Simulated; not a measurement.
## C$_{2}$H$_{6}$NSi: geometry relaxation (part 1 of 2)

C$_{2}$H$_{6}$NSi, multiplicity 2, computed with r2SCAN/def2-SVP, UKS.

Figures and captions count atoms from 1; the log counts them from 0 in places.

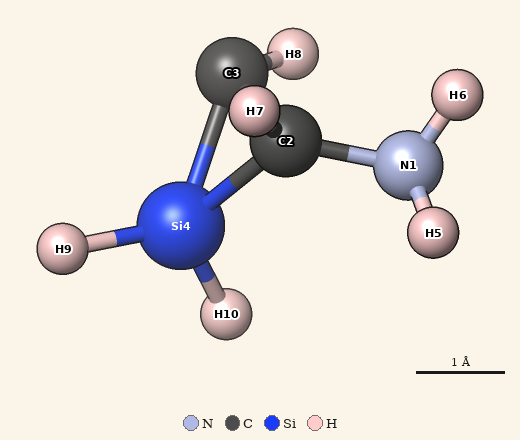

**Figure 1.** The input geometry (ball-and-stick view, seen at a tilt; atoms are numbered from 1 in the order of the input). Bond lengths as drawn: C–C 1.54 Å, C–H 1.09 Å, C–N 1.44 Å, C–Si 1.85 to 1.86 Å, H–N 1.01 Å and H–Si 1.48 Å.

## The input
```yaml
crystal:
  periodic: [false, false, false]
  atoms:
    - symbol: N
      position_ang: [-1.337200, 0.826100, -0.314200]
    - symbol: C
      position_ang: [0.048100, 0.587400, -0.015100]
    - symbol: C
      position_ang: [0.296100, -0.519700, 1.025200]
    - symbol: Si
      position_ang: [0.845000, -0.955900, -0.685100]
    - symbol: H
      position_ang: [-1.450400, 1.288300, -1.206000]
    - symbol: H
      position_ang: [-1.774000, 1.401500, 0.397500]
    - symbol: H
      position_ang: [0.701400, 1.454200, 0.118600]
    - symbol: H
      position_ang: [-0.607900, -0.997000, 1.390600]
    - symbol: H
      position_ang: [2.288700, -0.939900, -1.005500]
    - symbol: H
      position_ang: [0.030300, -1.890100, -1.486800]
basis:
  gaussian:
    orbitals: def2-SVP
magnetization:
  spin_polarized: true
  initial_magnetization: 1
hamiltonian:
  xc: {name: r2SCAN}
relax: {}
```

Launched with:
```bash
dft run job.yaml --threads 1 --pin off --max-ram 3480MiB --events-out events.jsonl --progress --plain --runs-dir runs
```

## What the program printed
```
The last accepted step is kept in runs//last_step.txt (removed where the run ends without a failure and the disk answers)
Functional definition: r2SCAN
  name "r2SCAN"
  parameter k0 = 0.174
  parameter k1 = 0.065
  parameter a1 = 4.9479
  exchange = r2scan_x(k0 = k0, k1 = k1, a1 = a1)
  correlation = r2scan_c
1032 factors; their error is unknown
mean field evaluation 1: about -11518.9477 eV, gradient 4.2e1 eV
mean field evaluation 2: about -11495.4137 eV, gradient 7.5e1 eV
mean field evaluation 4: about -11527.7651 eV, gradient 3.6e0 eV
mean field evaluation 8: about -11527.8549 eV, gradient 2.3e-1 eV
mean field evaluation 16: about -11527.7806 eV, gradient 2.7e-3 eV
mean field -11527.78058903 eV, -423.6381228365 hartree, gradient 5.6e-5 eV, S^2 0.756611; 0 other end points of the search recorded, 0 dependent functions left out
the calculation of the forces begins
reference -11527.78059998 eV, -423.6381232391 hartree; 20, 19 occupied and 70, 71 virtual orbitals, 1032 factors
relax step   1: F+E_penalty+E_count = -11527.78058903 eV  Δ(F+E_penalty+E_count) = +0.000e0 eV  max|allowed force component| = 1.583e0 eV/Å  Δτ_max = 0.0000 Å  (33 SCF iters, accepted)
these checks for a lower state are left out or cut short: starts, cluster_reference, orbital_swaps, neighbouring_geometries, increment
1032 factors; their error is unknown
mean field -11527.90209849 eV, -423.6425882270 hartree, gradient 1.5e-5 eV, S^2 0.757177; 0 other end points of the search recorded, 0 dependent functions left out
[... from here on the field's lines of each further geometry are left out, up to the last ...]
relax step   2: F+E_penalty+E_count = -11527.90209849 eV  Δ(F+E_penalty+E_count) = -1.215e-1 eV  max|allowed force component| = 9.001e-1 eV/Å  Δτ_max = 0.0710 Å  (36 SCF iters, accepted)
relax step   3: F+E_penalty+E_count = -11527.97214996 eV  Δ(F+E_penalty+E_count) = -7.005e-2 eV  max|allowed force component| = 5.555e-1 eV/Å  Δτ_max = 0.1076 Å  (37 SCF iters, accepted)
relax step   4: F+E_penalty+E_count = -11527.97951482 eV  Δ(F+E_penalty+E_count) = -7.365e-3 eV  max|allowed force component| = 4.636e-1 eV/Å  Δτ_max = 0.1814 Å  (37 SCF iters, accepted)
relax step   5: F+E_penalty+E_count = -11527.99272217 eV  Δ(F+E_penalty+E_count) = -1.321e-2 eV  max|allowed force component| = 1.231e-1 eV/Å  Δτ_max = 0.0534 Å  (37 SCF iters, accepted)
relax step   6: F+E_penalty+E_count = -11527.99414679 eV  Δ(F+E_penalty+E_count) = -1.425e-3 eV  max|allowed force component| = 5.883e-2 eV/Å  Δτ_max = 0.0177 Å  (39 SCF iters, accepted)
relax step   7: F+E_penalty+E_count = -11527.99512223 eV  Δ(F+E_penalty+E_count) = -9.754e-4 eV  max|allowed force component| = 4.645e-2 eV/Å  Δτ_max = 0.0409 Å  (37 SCF iters, accepted)
relax step   8: F+E_penalty+E_count = -11527.99483834 eV  Δ(F+E_penalty+E_count) = +2.839e-4 eV  max|allowed force component| = 2.646e-1 eV/Å  Δτ_max = 0.0954 Å  (37 SCF iters, rejected (line search))
relax step   9: F+E_penalty+E_count = -11527.99576499 eV  Δ(F+E_penalty+E_count) = -6.428e-4 eV  max|allowed force component| = 9.211e-2 eV/Å  Δτ_max = 0.0355 Å  (38 SCF iters, accepted)
relax step  10: F+E_penalty+E_count = -11527.99901430 eV  Δ(F+E_penalty+E_count) = -3.249e-3 eV  max|allowed force component| = 4.465e-2 eV/Å  Δτ_max = 0.0999 Å  (35 SCF iters, accepted)
relax step  11: F+E_penalty+E_count = -11527.98910859 eV  Δ(F+E_penalty+E_count) = +9.906e-3 eV  max|allowed force component| = 8.679e-1 eV/Å  Δτ_max = 0.1495 Å  (37 SCF iters, rejected (line search))
relax step  12: F+E_penalty+E_count = -11528.00321886 eV  Δ(F+E_penalty+E_count) = -4.205e-3 eV  max|allowed force component| = 1.002e-1 eV/Å  Δτ_max = 0.0747 Å  (38 SCF iters, accepted)
relax step  13: F+E_penalty+E_count = -11528.00565238 eV  Δ(F+E_penalty+E_count) = -2.434e-3 eV  max|allowed force component| = 2.712e-1 eV/Å  Δτ_max = 0.0613 Å  (38 SCF iters, accepted)
relax step  14: F+E_penalty+E_count = -11528.00853474 eV  Δ(F+E_penalty+E_count) = -2.882e-3 eV  max|allowed force component| = 4.882e-1 eV/Å  Δτ_max = 0.0888 Å  (37 SCF iters, accepted)
relax step  15: F+E_penalty+E_count = -11528.04074136 eV  Δ(F+E_penalty+E_count) = -3.221e-2 eV  max|allowed force component| = 5.825e-1 eV/Å  Δτ_max = 0.1687 Å  (43 SCF iters, accepted)
relax step  16: F+E_penalty+E_count = -11528.05866241 eV  Δ(F+E_penalty+E_count) = -1.792e-2 eV  max|allowed force component| = 1.233e0 eV/Å  Δτ_max = 0.1920 Å  (44 SCF iters, accepted)
relax step  17: F+E_penalty+E_count = -11528.11543905 eV  Δ(F+E_penalty+E_count) = -5.678e-2 eV  max|allowed force component| = 9.476e-1 eV/Å  Δτ_max = 0.0894 Å  (41 SCF iters, accepted)
relax step  18: F+E_penalty+E_count = -11528.28674911 eV  Δ(F+E_penalty+E_count) = -1.713e-1 eV  max|allowed force component| = 7.970e-1 eV/Å  Δτ_max = 0.1904 Å  (44 SCF iters, accepted)
relax step  19: F+E_penalty+E_count = -11528.51316799 eV  Δ(F+E_penalty+E_count) = -2.264e-1 eV  max|allowed force component| = 1.433e0 eV/Å  Δτ_max = 0.1955 Å  (45 SCF iters, accepted)
relax step  20: F+E_penalty+E_count = -11528.82397411 eV  Δ(F+E_penalty+E_count) = -3.108e-1 eV  max|allowed force component| = 9.569e-1 eV/Å  Δτ_max = 0.1951 Å  (46 SCF iters, accepted)
relax step  21: F+E_penalty+E_count = -11529.10293633 eV  Δ(F+E_penalty+E_count) = -2.790e-1 eV  max|allowed force component| = 6.967e-1 eV/Å  Δτ_max = 0.1944 Å  (44 SCF iters, accepted)
relax step  22: F+E_penalty+E_count = -11529.29705688 eV  Δ(F+E_penalty+E_count) = -1.941e-1 eV  max|allowed force component| = 5.693e-1 eV/Å  Δτ_max = 0.1960 Å  (44 SCF iters, accepted)
relax step  23: F+E_penalty+E_count = -11529.38223943 eV  Δ(F+E_penalty+E_count) = -8.518e-2 eV  max|allowed force component| = 6.925e-1 eV/Å  Δτ_max = 0.1946 Å  (38 SCF iters, accepted)
relax step  24: F+E_penalty+E_count = -11529.45582028 eV  Δ(F+E_penalty+E_count) = -7.358e-2 eV  max|allowed force component| = 2.102e-1 eV/Å  Δτ_max = 0.1985 Å  (37 SCF iters, accepted)
relax step  25: F+E_penalty+E_count = -11529.49770439 eV  Δ(F+E_penalty+E_count) = -4.188e-2 eV  max|allowed force component| = 1.205e-1 eV/Å  Δτ_max = 0.2000 Å  (38 SCF iters, accepted)
relax step  26: F+E_penalty+E_count = -11529.52492442 eV  Δ(F+E_penalty+E_count) = -2.722e-2 eV  max|allowed force component| = 2.806e-1 eV/Å  Δτ_max = 0.1991 Å  (37 SCF iters, accepted)
relax step  27: F+E_penalty+E_count = -11529.54812415 eV  Δ(F+E_penalty+E_count) = -2.320e-2 eV  max|allowed force component| = 3.970e-1 eV/Å  Δτ_max = 0.1926 Å  (36 SCF iters, accepted)
relax step  28: F+E_penalty+E_count = -11529.57009921 eV  Δ(F+E_penalty+E_count) = -2.198e-2 eV  max|allowed force component| = 4.194e-1 eV/Å  Δτ_max = 0.1695 Å  (36 SCF iters, accepted)
relax step  29: F+E_penalty+E_count = -11529.59063788 eV  Δ(F+E_penalty+E_count) = -2.054e-2 eV  max|allowed force component| = 1.715e-1 eV/Å  Δτ_max = 0.1597 Å  (36 SCF iters, accepted)
relax step  30: F+E_penalty+E_count = -11529.58990117 eV  Δ(F+E_penalty+E_count) = +7.367e-4 eV  max|allowed force component| = 2.028e-1 eV/Å  Δτ_max = 0.0450 Å  (36 SCF iters, rejected (line search))
relax step  31: F+E_penalty+E_count = -11529.59482206 eV  Δ(F+E_penalty+E_count) = -4.184e-3 eV  max|allowed force component| = 7.196e-2 eV/Å  Δτ_max = 0.0219 Å  (37 SCF iters, accepted)
relax step  32: F+E_penalty+E_count = -11529.59587530 eV  Δ(F+E_penalty+E_count) = -1.053e-3 eV  max|allowed force component| = 3.733e-2 eV/Å  Δτ_max = 0.0253 Å  (37 SCF iters, accepted)
relax step  33: F+E_penalty+E_count = -11529.59608640 eV  Δ(F+E_penalty+E_count) = -2.111e-4 eV  max|allowed force component| = 2.052e-2 eV/Å  Δτ_max = 0.0154 Å  (37 SCF iters, accepted)
the calculation of the forces begins
reference -11529.59614394 eV, -423.7048432489 hartree; 20, 19 occupied and 70, 71 virtual orbitals, 1032 factors
relax step  34: F+E_penalty+E_count = -11529.59613258 eV  Δ(F+E_penalty+E_count) = -4.618e-5 eV  max|allowed force component| = 5.033e-3 eV/Å  Δτ_max = 0.0052 Å  (29 SCF iters, accepted)
```

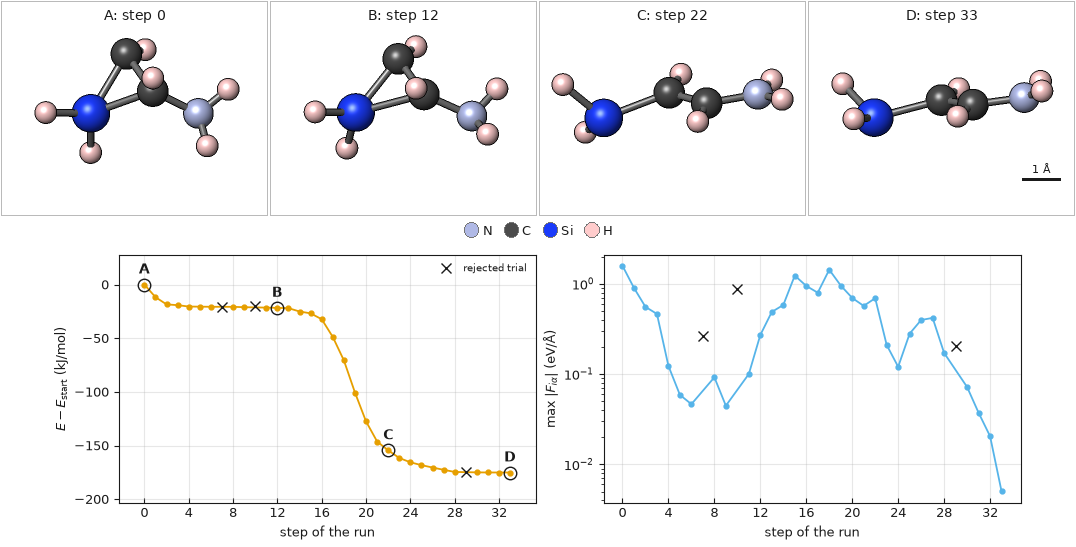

**Figure 2.** Frames of the relaxation (ball-and-stick view, seen at a tilt) above the curves, on which the letters mark them (the first geometry is step 0 here and step 1 in the log).

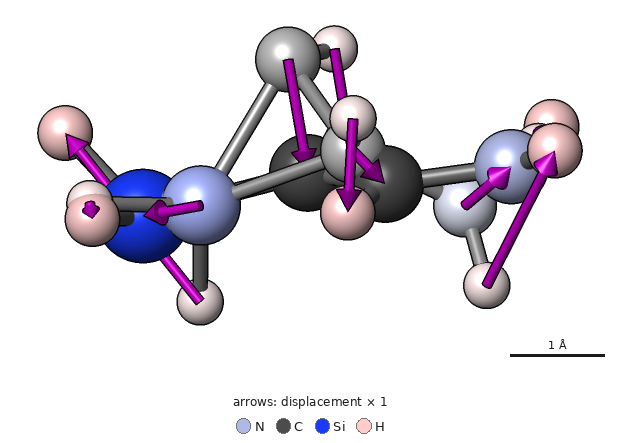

**Figure 3.** Start (faint) and end (solid) with the displacements as pink arrows, at true length (ball-and-stick view, seen at a tilt). The two geometries are laid on each other by the best rigid fit. The largest move after the best rigid fit is that of H10, 2.33 Å. Largest moves by element: H 2.33 Å, C 1.25 Å, N 0.82 Å, Si 0.76 Å. Among the contacts that change: C2–Si4 1.862 → 2.833 Å, C2–C3 1.539 → 1.365 Å, N1–C2 1.437 → 1.368 Å, Si4–H10 1.476 → 1.498 Å. Bonds break: C2–Si4 (1.86 → 2.83 Å). Among the angles that change: C2–C3–Si4 65.9° → 124.2°, N1–C2–C3 114.5° → 126.4°, C3–Si4–H9 119.2° → 111.0°. After 33 geometry steps the energy has fallen by 175.2 kJ/mol. Largest force component: 1.6 eV/Å at the start, 0.005 eV/Å at the end. The line search rejected the trial steps at points 7, 10, 29 (counted from 0) and went back. (Atoms are counted from 1 in the order of the input.)

```
1032 factors; their error is unknown
mean field -11529.59613258 eV, -423.7048428314 hartree, gradient 2.2e-5 eV, S^2 0.761124; 1 other end points of the search recorded, 0 dependent functions left out
the calculation of the forces begins
reference -11529.59614394 eV, -423.7048432489 hartree; 20, 19 occupied and 70, 71 virtual orbitals, 1032 factors
Total energy: -11529.59614394 eV, -423.7048432489 hartree
Atom 0 at    -1.345167     1.555523     0.113410 Å, force    -0.000146    -0.001791    -0.001613 eV/Å
Atom 1 at    -0.287424     0.758378    -0.229685 Å, force    -0.001865     0.001796     0.002926 eV/Å
Atom 2 at    -0.261035    -0.606665    -0.211582 Å, force    -0.001469    -0.003170    -0.000315 eV/Å
Atom 3 at     1.111421    -1.618686    -0.878619 Å, force    -0.005033     0.000007     0.002678 eV/Å
Atom 4 at    -1.172294     2.525557     0.342781 Å, force     0.001900     0.002745    -0.000659 eV/Å
Atom 5 at    -2.135682     1.131679     0.585821 Å, force    -0.000751    -0.001922    -0.000040 eV/Å
Atom 6 at     0.587642     1.323384    -0.578283 Å, force     0.001403    -0.000744    -0.000731 eV/Å
Atom 7 at    -1.168924    -1.121663     0.137604 Å, force     0.002747     0.002065    -0.000503 eV/Å
Atom 8 at     2.376604    -0.817783    -0.968795 Å, force     0.002396     0.003548    -0.000528 eV/Å
Atom 9 at     1.334961    -2.874823    -0.093452 Å, force     0.000818    -0.002535    -0.001215 eV/Å
Dipole moment:    -0.401615     0.606589     0.293932 e Å
```

## Trajectory as extended XYZ (Å, eV, eV/Å), 34 frames, from step=1 to step=34
```
10
Properties=species:S:1:pos:R:3:forces:R:3 step=1 energy=-11527.78059
N    -1.3372    0.8261   -0.3142   -0.0785  -0.2809   0.0886
C     0.0481    0.5874   -0.0151   -0.6235  -0.3821   1.0350
C     0.2961   -0.5197    1.0252   -0.1229   0.3219  -1.5834
Si    0.8450   -0.9559   -0.6851    0.7600  -0.3348   0.2942
H    -1.4504    1.2883   -1.2060   -0.0291   0.2444  -0.3029
H    -1.7740    1.4015    0.3975   -0.1293   0.2291   0.1776
H     0.7014    1.4542    0.1186    0.5113   0.3414  -0.1114
H    -0.6079   -0.9970    1.3906   -0.3103  -0.0559   0.6186
H     2.2887   -0.9399   -1.0055    0.1050   0.0526  -0.1580
H     0.0303   -1.8901   -1.4868   -0.0828  -0.1357  -0.0583
10
Properties=species:S:1:pos:R:3:forces:R:3 step=2 energy=-11527.90210
N    -1.3553    0.8429   -0.3100    0.0123  -0.0632  -0.0172
C     0.0270    0.5683   -0.0037   -0.4332  -0.2481   0.5892
C     0.2626   -0.5482    1.0016   -0.2639   0.3130  -0.9001
Si    0.8700   -0.9745   -0.6836    0.3223  -0.2219   0.1696
H    -1.4478    1.3247   -1.2014    0.0111   0.1069  -0.0405
H    -1.7816    1.4312    0.4050   -0.0061   0.1006   0.0462
H     0.7226    1.4240    0.0940    0.1895   0.0403  -0.0266
H    -0.6411   -0.9840    1.4520    0.1817   0.0106   0.2078
H     2.3091   -0.8959   -1.0478   -0.0167   0.0213   0.0089
H     0.0746   -1.9337   -1.4871    0.0029  -0.0594  -0.0375
10
Properties=species:S:1:pos:R:3:forces:R:3 step=3 energy=-11527.97215
N    -1.3999    0.8850   -0.3151    0.1157   0.1433  -0.0725
C    -0.0303    0.5398   -0.0043   -0.0917   0.1574  -0.1062
C     0.2299   -0.5610    0.9501   -0.5555  -0.2226   0.3372
Si    0.8845   -1.0057   -0.6905    0.0525  -0.0477  -0.0720
H    -1.4477    1.4171   -1.1895    0.0525  -0.0808   0.1865
H    -1.7893    1.4930    0.4121    0.0585  -0.0705  -0.0403
H     0.7202    1.3694    0.0581   -0.1109  -0.1462  -0.0330
H    -0.6010   -1.0107    1.5414    0.5041   0.2104  -0.2713
H     2.3273   -0.8605   -1.0369   -0.0886   0.0182   0.0266
H     0.1464   -2.0115   -1.5061    0.0634   0.0386   0.0449
10
Properties=species:S:1:pos:R:3:forces:R:3 step=4 energy=-11527.97952
N    -1.4105    0.9117   -0.3363   -0.1578   0.0965  -0.0476
C    -0.0667    0.5209   -0.0488    0.0579  -0.1639   0.2240
C     0.1840   -0.5523    0.9311    0.4636   0.1730  -0.2366
Si    0.8867   -1.0264   -0.6827   -0.0875  -0.1571   0.0062
H    -1.3892    1.5692   -1.1099   -0.2046   0.1668  -0.1645
H    -1.7992    1.4190    0.4641   -0.0106  -0.0383  -0.0542
H     0.6957    1.3323   -0.0599    0.1071  -0.0326   0.1501
H    -0.5933   -1.0034    1.5448   -0.2012  -0.0589   0.1124
H     2.3226   -0.8263   -1.0110   -0.0001   0.0186   0.0084
H     0.2101   -2.0899   -1.4723    0.0333  -0.0041   0.0018
10
Properties=species:S:1:pos:R:3:forces:R:3 step=5 energy=-11527.99272
N    -1.4080    0.9182   -0.3470    0.0063   0.1231  -0.0786
C    -0.0614    0.5226   -0.0408   -0.0023  -0.0186  -0.0168
C     0.1981   -0.5543    0.9310    0.1173   0.0497  -0.0676
Si    0.8804   -1.0342   -0.6876   -0.0005   0.0326   0.0121
H    -1.4072    1.5747   -1.1311   -0.0330  -0.0701   0.0901
H    -1.8098    1.4209    0.4484   -0.0238  -0.0215  -0.0128
H     0.7076    1.3302   -0.0079    0.0262  -0.0380  -0.0157
H    -0.5806   -0.9981    1.5542   -0.0983  -0.0582   0.0750
H     2.3119   -0.8220   -1.0266    0.0088  -0.0141   0.0092
H     0.2091   -2.1030   -1.4734   -0.0007   0.0152   0.0051
10
Properties=species:S:1:pos:R:3:forces:R:3 step=6 energy=-11527.99415
N    -1.4096    0.9223   -0.3478    0.0588   0.0238   0.0128
C    -0.0617    0.5235   -0.0447   -0.0337   0.0013  -0.0009
C     0.2003   -0.5517    0.9294    0.0111   0.0319  -0.0156
Si    0.8829   -1.0320   -0.6881   -0.0024  -0.0137  -0.0012
H    -1.4175    1.5825   -1.1252    0.0002  -0.0051   0.0007
H    -1.8180    1.4128    0.4515   -0.0014  -0.0282  -0.0008
H     0.7152    1.3241   -0.0202   -0.0143  -0.0051   0.0017
H    -0.5797   -0.9966    1.5560   -0.0181  -0.0061   0.0048
H     2.3194   -0.8333   -1.0152   -0.0024   0.0040  -0.0060
H     0.2089   -2.0967   -1.4764    0.0022  -0.0027   0.0044
10
Properties=species:S:1:pos:R:3:forces:R:3 step=7 energy=-11527.99512
N    -1.4043    0.9260   -0.3597    0.0465  -0.0043   0.0147
C    -0.0606    0.5248   -0.0489   -0.0143   0.0046  -0.0150
C     0.2007   -0.5453    0.9295    0.0081   0.0379  -0.0305
Si    0.8827   -1.0352   -0.6859    0.0186  -0.0148   0.0002
H    -1.4089    1.6163   -1.1097    0.0127  -0.0010  -0.0111
H    -1.8327    1.3747    0.4518   -0.0338   0.0044   0.0391
H     0.7181    1.3237   -0.0279   -0.0158  -0.0082  -0.0080
H    -0.5810   -0.9890    1.5548   -0.0210  -0.0132   0.0056
H     2.3175   -0.8342   -1.0202   -0.0022  -0.0043   0.0034
H     0.2085   -2.1069   -1.4646    0.0012  -0.0010   0.0016
10
Properties=species:S:1:pos:R:3:forces:R:3 step=8 energy=-11527.99484 accepted=F
N    -1.3977    0.9399   -0.3791   -0.1357   0.2646   0.1028
C    -0.0619    0.5267   -0.0678    0.0064   0.0426   0.0423
C     0.1983   -0.5279    0.9216    0.0287   0.0079  -0.0290
Si    0.8870   -1.0452   -0.6828    0.0196  -0.0398   0.0016
H    -1.3964    1.7003   -1.0661   -0.0031  -0.1749   0.1821
H    -1.8662    1.2930    0.4662    0.1132  -0.0797  -0.2633
H     0.7223    1.3197   -0.0608   -0.0111  -0.0045  -0.0331
H    -0.5863   -0.9696    1.5456   -0.0215  -0.0124  -0.0076
H     2.3219   -0.8452   -1.0181   -0.0002  -0.0049   0.0069
H     0.2190   -2.1367   -1.4395    0.0037   0.0013  -0.0025
10
Properties=species:S:1:pos:R:3:forces:R:3 step=9 energy=-11527.99576
N    -1.4054    0.9363   -0.3566    0.0305  -0.0004  -0.0921
C    -0.0637    0.5245   -0.0602   -0.0563   0.0484   0.0522
C     0.1962   -0.5369    0.9211    0.0653  -0.0302   0.0281
Si    0.8894   -1.0430   -0.6840   -0.0340  -0.0029  -0.0020
H    -1.4092    1.6453   -1.0891   -0.0157  -0.0014   0.0077
H    -1.8424    1.3564    0.4656    0.0082  -0.0094   0.0292
H     0.7164    1.3212   -0.0509    0.0165  -0.0067  -0.0130
H    -0.5875   -0.9843    1.5420   -0.0196   0.0019  -0.0087
H     2.3249   -0.8409   -1.0136   -0.0001   0.0060  -0.0011
H     0.2213   -2.1237   -1.4552    0.0051  -0.0052  -0.0002
10
Properties=species:S:1:pos:R:3:forces:R:3 step=10 energy=-11527.99901
N    -1.3946    0.9538   -0.3746   -0.0088   0.0297   0.0192
C    -0.0625    0.5349   -0.0664    0.0123  -0.0037   0.0286
C     0.2004   -0.5181    0.9184    0.0238   0.0274   0.0249
Si    0.8931   -1.0528   -0.6771   -0.0081  -0.0045   0.0034
H    -1.3961    1.7273   -1.0372   -0.0054   0.0058   0.0176
H    -1.8838    1.2655    0.4674    0.0256  -0.0169  -0.0400
H     0.7294    1.3206   -0.0927   -0.0447  -0.0386  -0.0144
H    -0.5979   -0.9723    1.5180    0.0010   0.0096  -0.0297
H     2.3263   -0.8504   -1.0171    0.0028   0.0018   0.0060
H     0.2258   -2.1534   -1.4196    0.0016  -0.0107  -0.0155
```

Time and hardware: the run behind this (10 atoms in its input) took 5 min on one thread of Arm Neoverse V1. The host was shared, so the time is rough. The program was a development build.
